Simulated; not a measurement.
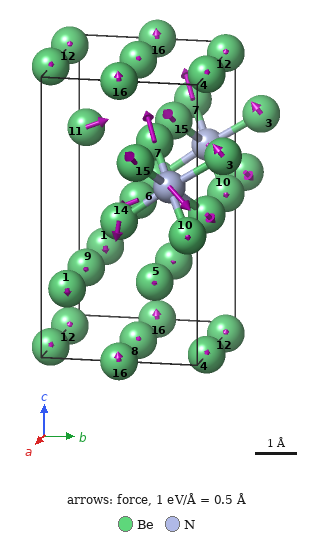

Starting geometry of a defect cell of composition Be₁₆N with the computed forces as purple arrows. Style: ball-and-stick. Shown: the cell of the calculation (origin shifted), slightly off an axis.

It is an interstitial N in hcp Be. The run was meant to prepare an end point of a later path (interstitial hop) calculation, from a guessed geometry; whether the relaxed structure still is that end point isn't judged here.

These are results of DFT LDA, scalar-relativistic, plane waves, PAW, not measurements. Settings: plane-wave cutoff 420 eV; k-point mesh 5 × 5 × 3; occupations gaussian; smearing width 0.15 eV; no spin polarisation; atoms relaxed in a fixed cell; force threshold 0.03 eV/Å; at most 60 steps.

What follows when this structure is relaxed?

Answer. It isn't relaxed: the largest force vector, on a Be atom, is 2.00 eV/Å. The final displacements follow the starting forces only in part (cosine between the two patterns 0.79). The energy falls by 0.524 eV per cell of the calculation in 4 geometry steps. The largest force component goes from 1.6 to 0.021 eV/Å. The largest move is that of a Be atom, 0.16 Å roughly along [0 −3 −1]. Largest moves by element: Be 0.16 Å, N 0.06 Å. The cell doesn't change. Among the contacts that change: Be–N 1.535 → 1.650 Å, Be–N 1.584 → 1.650 Å, Be–N 1.614 → 1.650 Å, Be–N 1.577 → 1.613 Å. Among the angles between lasting bonds that change: Be–N–Be 85.5° → 92.6°, Be–N–Be 93.0° → 87.4°, Be–N–Be 87.1° → 92.6°. The run took 60 s on 1 thread of Arm Neoverse V1, on a shared host, peak memory 0.4 GiB.

Limits of the set-up: the cell has an odd number of electrons but was run without spin polarisation; the periodic images lie only 4.0 Å apart, so the values are limited by the cell's size.
